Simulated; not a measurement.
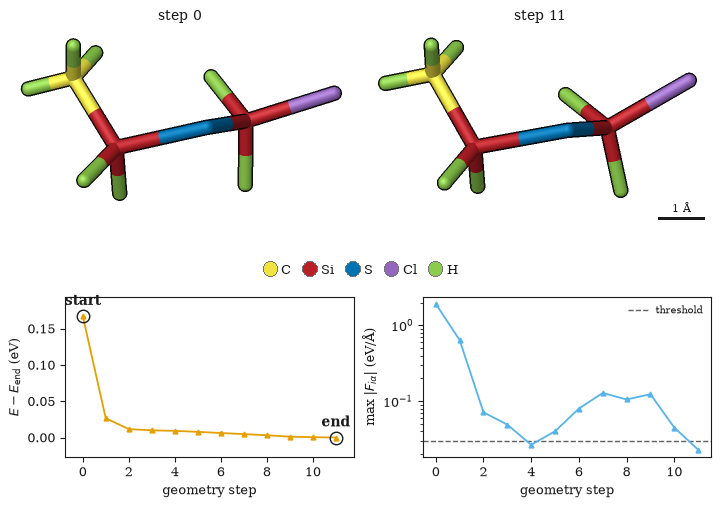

First and last geometry of a relaxation of CH$_{7}$ClSSi$_{2}$ (coarse preliminary run), with the history of the run. The picture is a stick view, seen at a tilt.

The start comes from a force field.

Computed with RKS PBE-D4/def2-SVP.

Input file:
```yaml
crystal:
  periodic: [false, false, false]
  atoms:
    - {symbol: C, position_ang: [-1.925900, -0.318400, 0.115500]}
    - {symbol: Si, position_ang: [-0.353100, -1.110400, -0.478400]}
    - {symbol: S, position_ang: [1.242100, -0.890600, 0.933100]}
    - {symbol: Si, position_ang: [1.794800, 1.115100, 0.302900]}
    - {symbol: Cl, position_ang: [3.231900, 1.853000, 1.538800]}
    - {symbol: H, position_ang: [-2.185400, -0.751500, 1.110400]}
    - {symbol: H, position_ang: [-2.700900, -0.514900, -0.559300]}
    - {symbol: H, position_ang: [-1.808500, 0.755400, 0.277300]}
    - {symbol: H, position_ang: [-0.563200, -2.569100, -0.704300]}
    - {symbol: H, position_ang: [0.097300, -0.575000, -1.814700]}
    - {symbol: H, position_ang: [2.378000, 1.063500, -1.124400]}
    - {symbol: H, position_ang: [0.610800, 1.997700, 0.342400]}
basis:
  gaussian: {orbitals: def2-SVP}
hamiltonian: {xc: pbe, dispersion: d4}
relax: {f_tol: 0.03, max_steps: 200}
```

> Read the history and describe the run.

It converged. The energy falls by 0.167 eV in 11 geometry steps. The largest force component goes from 1.9 to 0.023 eV/Å. The forces were under the threshold at step 4 (counted from 0), but the run went on from there. The largest move after the best rigid fit is that of H12, 0.43 Å. By element the largest moves are H 0.43 Å, Cl 0.30 Å, Si 0.15 Å, C 0.11 Å, S 0.07 Å. Some distances before and after: C1–H7 1.046 → 1.110 Å, Si4–Cl5 2.034 → 2.078 Å, Si4–H11 1.543 → 1.501 Å, Si2–S3 2.141 → 2.181 Å. Among the angles between lasting bonds that change: H9–Si2–H10 104.8° → 108.9°, H7–C1–H8 111.1° → 108.4°, H6–C1–H8 105.9° → 108.3°.

A run of the calculation behind this (12 atoms in its input) took 10 s (wall time) on 4 threads of Intel Xeon 6975P-C. Launch command: `dft run in.yaml --threads 4 --pin off --events-out ev --progress --plain --max-ram 10444MiB`. The host was shared, so the time is rough. The program was a development build.
